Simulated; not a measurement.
## Geometry relaxation of CH₈GeS (part 1 of 2)

The run: geometry relaxation of CH₈GeS. Method and program: RKS PBE/def2-SVP.

The input holds or restrains some coordinates. It belongs to a series of runs on one base structure; here: pulled along the bonds that form and break, towards end A.

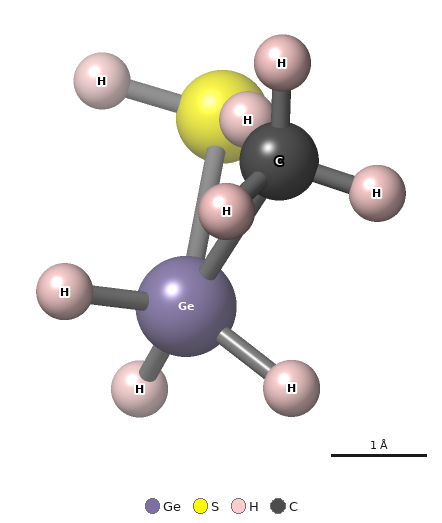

**Figure 1.** The starting structure (ball-and-stick view, seen at a tilt). Sticks mark near contacts.

## The input
```yaml
crystal:
  periodic: [false, false, false]
  atoms:
    - { symbol: Ge, position_ang: [-0.1714, 1.0464, 0.3551] }
    - { symbol: S, position_ang: [2.2288, -0.0056, 0.1689] }
    - { symbol: H, position_ang: [-0.937, 1.5943, -0.8214] }
    - { symbol: H, position_ang: [-0.9195, 0.5435, 1.5662] }
    - { symbol: H, position_ang: [0.4762, 2.351, 0.9192] }
    - { symbol: H, position_ang: [0.651, -0.7593, -0.2445] }
    - { symbol: C, position_ang: [-0.6526, -0.9319, -0.6936] }
    - { symbol: H, position_ang: [2.184, -0.4078, 1.434] }
    - { symbol: H, position_ang: [-1.6216, -0.799, -0.2218] }
    - { symbol: H, position_ang: [-0.5347, -2.0237, -0.7306] }
    - { symbol: H, position_ang: [-0.7033, -0.6079, -1.7314] }
basis:
  gaussian: { orbitals: def2-SVP }
hamiltonian:
  xc: pbe
relax:
  f_tol: 0.15
  max_steps: 25
  restrain:
    - { distance: [0, 6], at: 3.26, k: 30.0 }
    - { distance: [5, 1], at: 2.66, k: 30.0 }
    - { distance: [0, 1], at: 2.25, k: 30.0 }
    - { distance: [5, 6], at: 1.07, k: 30.0 }
```

Hardware: 2 threads of Arm Neoverse V1, 24 GiB of memory available, shared host.

Launched with:
```bash
dft run input.yaml --threads 2 --pin off --max-ram 3072MiB --backend cpu --events-out ev --progress --plain --runs-dir out
```

## What the program printed
```
The last accepted step is kept in [file] (removed where the run ends without a failure and the disk answers)
Engine: dft, aarch64-unknown-linux-gnu
Functional definition: PBE
  parameter kappa = 0.804
  parameter beta = 0.06672455060314922
  exchange = pbe_x(kappa = kappa, mu = beta*pi^2/3)
  correlation = pbe_c(beta = beta)
1178 factors; their error is unknown
mean field evaluation 1: about -68484.7260 eV, gradient 5.6e1 eV
mean field evaluation 2: about -68470.3396 eV, gradient 8.4e1 eV
mean field evaluation 4: about -68491.6265 eV, gradient 9.9e0 eV
mean field evaluation 8: about -68491.9631 eV, gradient 1.7e-1 eV
mean field evaluation 16: about -68491.8998 eV, gradient 1.2e-4 eV
mean field -68491.89982440 eV, -2517.0308930697 hartree, gradient 2.7e-5 eV, S^2 0.000000; 0 other end points of the search recorded, 0 dependent functions left out
the calculation of the forces begins
reference -68491.89985989 eV, -2517.0308943739 hartree; 31, 31 occupied and 73, 73 virtual orbitals, 1178 factors
relax step   1: F+E_penalty+E_count = -68491.89982440 eV  Δ(F+E_penalty+E_count) = +0.000e0 eV  max|allowed force component| = 1.722e0 eV/Å  E_restraint = 28.95128777 eV  max|allowed force component, restraints' pulls added| = 3.346e1 eV/Å  Δτ_max = 0.0000 Å  (27 SCF iters, accepted)
  distance Ge 0 - C 6 = 2.2902 Å
  distance H 5 - S 1 = 1.7968 Å
  distance Ge 0 - S 1 = 2.6272 Å
  distance H 5 - C 6 = 1.3896 Å
these checks for a lower state are left out or cut short: starts, cluster_reference, orbital_swaps, neighbouring_geometries, increment
1178 factors; their error is unknown
mean field -68492.60605760 eV, -2517.0568466611 hartree, gradient 1.4e-5 eV, S^2 0.000000; 0 other end points of the search recorded, 0 dependent functions left out
the calculation of the forces begins
reference -68492.60609290 eV, -2517.0568479584 hartree; 31, 31 occupied and 73, 73 virtual orbitals, 1178 factors
relax step   2: F+E_penalty+E_count = -68492.60605760 eV  Δ(F+E_penalty+E_count) = -7.062e-1 eV  max|allowed force component| = 3.733e0 eV/Å  E_restraint = 14.01118230 eV  max|allowed force component, restraints' pulls added| = 2.234e1 eV/Å  Δτ_max = 0.1950 Å  (33 SCF iters, accepted)
  distance Ge 0 - C 6 = 2.5743 Å
  distance H 5 - S 1 = 2.0855 Å
  distance Ge 0 - S 1 = 2.5704 Å
  distance H 5 - C 6 = 1.2465 Å
these checks for a lower state are left out or cut short: starts, cluster_reference, orbital_swaps, neighbouring_geometries, increment
1178 factors; their error is unknown
mean field evaluation 32: about -68492.8693 eV, gradient 4.0e-4 eV
mean field -68492.86929646 eV, -2517.0665205107 hartree, gradient 1.1e-5 eV, S^2 0.000000; 0 other end points of the search recorded, 0 dependent functions left out
the calculation of the forces begins
reference -68492.86933193 eV, -2517.0665218142 hartree; 31, 31 occupied and 73, 73 virtual orbitals, 1178 factors
relax step   3: F+E_penalty+E_count = -68492.86929646 eV  Δ(F+E_penalty+E_count) = -2.632e-1 eV  max|allowed force component| = 5.333e0 eV/Å  E_restraint = 4.87457312 eV  max|allowed force component, restraints' pulls added| = 9.450e0 eV/Å  Δτ_max = 0.1949 Å  (32 SCF iters, accepted)
  distance Ge 0 - C 6 = 2.8251 Å
  distance H 5 - S 1 = 2.3628 Å
  distance Ge 0 - S 1 = 2.4620 Å
  distance H 5 - C 6 = 1.1208 Å
these checks for a lower state are left out or cut short: starts, cluster_reference, orbital_swaps, neighbouring_geometries, increment
1178 factors; their error is unknown
mean field -68493.62045782 eV, -2517.0941251815 hartree, gradient 9.7e-6 eV, S^2 0.000000; 0 other end points of the search recorded, 0 dependent functions left out
the calculation of the forces begins
reference -68493.62049395 eV, -2517.0941265094 hartree; 31, 31 occupied and 73, 73 virtual orbitals, 1178 factors
relax step   4: F+E_penalty+E_count = -68493.62045782 eV  Δ(F+E_penalty+E_count) = -7.512e-1 eV  max|allowed force component| = 3.957e0 eV/Å  E_restraint = 0.56565900 eV  max|allowed force component, restraints' pulls added| = 3.787e0 eV/Å  Δτ_max = 0.1985 Å  (27 SCF iters, accepted)
  distance Ge 0 - C 6 = 3.0903 Å
  distance H 5 - S 1 = 2.5875 Å
  distance Ge 0 - S 1 = 2.3103 Å
  distance H 5 - C 6 = 1.0719 Å
these checks for a lower state are left out or cut short: starts, cluster_reference, orbital_swaps, neighbouring_geometries, increment
1178 factors; their error is unknown
mean field -68494.41147358 eV, -2517.1231944743 hartree, gradient 2.6e-5 eV, S^2 0.000000; 0 other end points of the search recorded, 0 dependent functions left out
the calculation of the forces begins
reference -68494.41151021 eV, -2517.1231958206 hartree; 31, 31 occupied and 73, 73 virtual orbitals, 1178 factors
relax step   5: F+E_penalty+E_count = -68494.41147358 eV  Δ(F+E_penalty+E_count) = -7.910e-1 eV  max|allowed force component| = 1.903e0 eV/Å  E_restraint = 0.00979372 eV  max|allowed force component, restraints' pulls added| = 1.635e0 eV/Å  Δτ_max = 0.1939 Å  (26 SCF iters, accepted)
  distance Ge 0 - C 6 = 3.2431 Å
  distance H 5 - S 1 = 2.6494 Å
  distance Ge 0 - S 1 = 2.2633 Å
  distance H 5 - C 6 = 1.0788 Å
these checks for a lower state are left out or cut short: starts, cluster_reference, orbital_swaps, neighbouring_geometries, increment
1178 factors; their error is unknown
mean field -68494.67349272 eV, -2517.1328235003 hartree, gradient 2.2e-5 eV, S^2 0.000000; 0 other end points of the search recorded, 0 dependent functions left out
the calculation of the forces begins
reference -68494.67352933 eV, -2517.1328248458 hartree; 31, 31 occupied and 73, 73 virtual orbitals, 1178 factors
relax step   6: F+E_penalty+E_count = -68494.67349272 eV  Δ(F+E_penalty+E_count) = -2.620e-1 eV  max|allowed force component| = 7.140e-1 eV/Å  E_restraint = 0.01888361 eV  max|allowed force component, restraints' pulls added| = 7.345e-1 eV/Å  Δτ_max = 0.1929 Å  (26 SCF iters, accepted)
  distance Ge 0 - C 6 = 3.2867 Å
  distance H 5 - S 1 = 2.6689 Å
  distance Ge 0 - S 1 = 2.2546 Å
  distance H 5 - C 6 = 1.0911 Å
these checks for a lower state are left out or cut short: starts, cluster_reference, orbital_swaps, neighbouring_geometries, increment
1178 factors; their error is unknown
mean field -68494.67911045 eV, -2517.1330299481 hartree, gradient 2.5e-5 eV, S^2 0.000000; 0 other end points of the search recorded, 0 dependent functions left out
the calculation of the forces begins
reference -68494.67914713 eV, -2517.1330312962 hartree; 31, 31 occupied and 73, 73 virtual orbitals, 1178 factors
relax step   7: F+E_penalty+E_count = -68494.67911045 eV  Δ(F+E_penalty+E_count) = -5.618e-3 eV  max|allowed force component| = 6.759e-1 eV/Å  E_restraint = 0.00851985 eV  max|allowed force component, restraints' pulls added| = 3.623e-1 eV/Å  Δτ_max = 0.2000 Å  (25 SCF iters, accepted)
  distance Ge 0 - C 6 = 3.2687 Å
  distance H 5 - S 1 = 2.6632 Å
  distance Ge 0 - S 1 = 2.2522 Å
  distance H 5 - C 6 = 1.0918 Å
these checks for a lower state are left out or cut short: starts, cluster_reference, orbital_swaps, neighbouring_geometries, increment
1178 factors; their error is unknown
mean field evaluation 64: about -68494.7605 eV, gradient 2.1e-1 eV
mean field -68494.69587104 eV, -2517.1336458885 hartree, gradient 2.3e-5 eV, S^2 0.000000; 0 other end points of the search recorded, 0 dependent functions left out
the calculation of the forces begins
reference -68494.69590793 eV, -2517.1336472441 hartree; 31, 31 occupied and 73, 73 virtual orbitals, 1178 factors
relax step   8: F+E_penalty+E_count = -68494.69587104 eV  Δ(F+E_penalty+E_count) = -1.676e-2 eV  max|allowed force component| = 6.556e-1 eV/Å  E_restraint = 0.00908646 eV  max|allowed force component, restraints' pulls added| = 2.177e-1 eV/Å  Δτ_max = 0.2000 Å  (26 SCF iters, accepted)
  distance Ge 0 - C 6 = 3.2749 Å
  distance H 5 - S 1 = 2.6622 Å
  distance Ge 0 - S 1 = 2.2535 Å
  distance H 5 - C 6 = 1.0891 Å
these checks for a lower state are left out or cut short: starts, cluster_reference, orbital_swaps, neighbouring_geometries, increment
1178 factors; their error is unknown
mean field -68494.70379744 eV, -2517.1339371783 hartree, gradient 1.4e-5 eV, S^2 0.000000; 0 other end points of the search recorded, 0 dependent functions left out
the calculation of the forces begins
reference -68494.70383431 eV, -2517.1339385330 hartree; 31, 31 occupied and 73, 73 virtual orbitals, 1178 factors
relax step   9: F+E_penalty+E_count = -68494.70379744 eV  Δ(F+E_penalty+E_count) = -7.926e-3 eV  max|allowed force component| = 6.709e-1 eV/Å  E_restraint = 0.00949988 eV  max|allowed force component, restraints' pulls added| = 1.461e-1 eV/Å  Δτ_max = 0.2000 Å  (26 SCF iters, accepted)
```

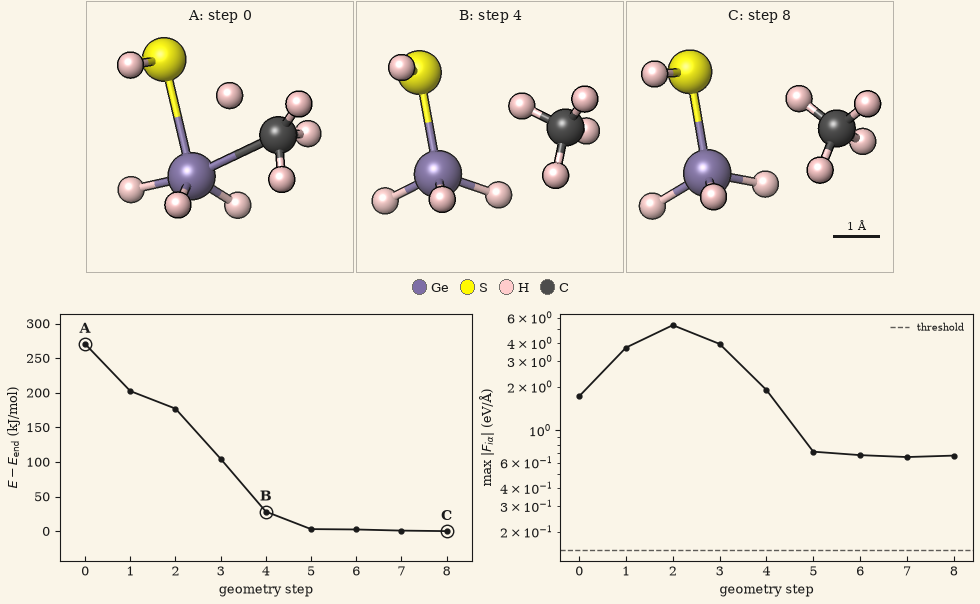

**Figure 2.** Frames of the restrained relaxation (ball-and-stick view, seen at a tilt) above the curves, on which the letters mark them (the first geometry is step 0 here and step 1 in the log).

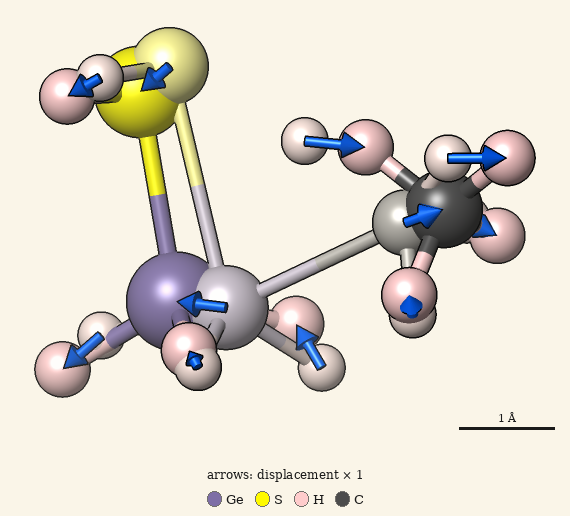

**Figure 3.** Start (faint) and end (solid) with the displacements as blue arrows, at true length (ball-and-stick view, seen at a tilt). The two geometries are laid on each other by the best rigid fit. The atom that moves furthest after the best rigid fit is H6 (0.66 Å). Largest moves by element: H 0.66 Å, Ge 0.58 Å, C 0.47 Å, S 0.44 Å. Among the contacts that change: Ge1–C7 2.290 → 3.275 Å, Ge1–S2 2.627 → 2.253 Å, H6–C7 1.390 → 1.089 Å, S2–H8 1.328 → 1.369 Å. Bonds break: Ge1–C7 (2.29 → 3.28 Å). Among the angles that change: S2–Ge1–H5 88.9° → 109.3°, S2–Ge1–H3 123.7° → 107.2°, H3–Ge1–H5 100.9° → 109.3°. The energy falls by 270.5 kJ/mol in 8 geometry steps. The largest force component goes from 1.7 to 0.67 eV/Å. (Atoms are counted from 1 in the order of the input.)

Timing: the PBE/def2-SVP relaxation behind this (11 atoms in its input) needed 18 s of wall time on 2 threads of Arm Neoverse V1. The machine was shared with other jobs. The program was a development build.
